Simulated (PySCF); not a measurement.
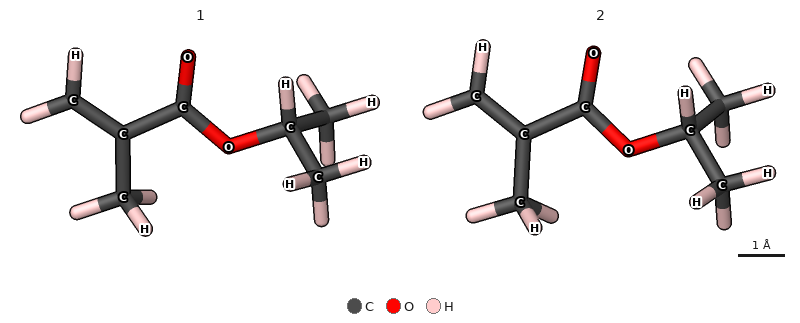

Two geometries of C7H12O2, drawn at one scale. One is the start of a relaxation, the other its converged end. Style: stick. Shown face on.

The calculation used PBE0-D3(BJ)/def2-SVP geometry optimisation, gas phase in PySCF 2.14.0, density-fitted response routines. 

Q: Which geometry has the lower energy?

A: Structure 2 is the relaxed one. The start comes from GFN2-xTB. Over 10 geometry steps the energy falls by 0.071 eV. The largest force component goes from 0.64 to 0.0099 eV/Å. The atom that moves furthest after the best rigid fit is an H atom (0.59 Å). Largest moves by element: H 0.59 Å, O 0.40 Å, C 0.33 Å. Among the contacts that change: C–H 1.077 → 1.093 Å, C–C 1.524 → 1.512 Å, C–C 1.329 → 1.338 Å, C–C 1.490 → 1.496 Å. Among other motions, groups turn about C–O by about 25°.

The PBE0-D3(BJ)/def2-SVP geometry optimisation behind this (21 atoms in its input) needed 4 min (wall time) on one thread (processor not recorded).
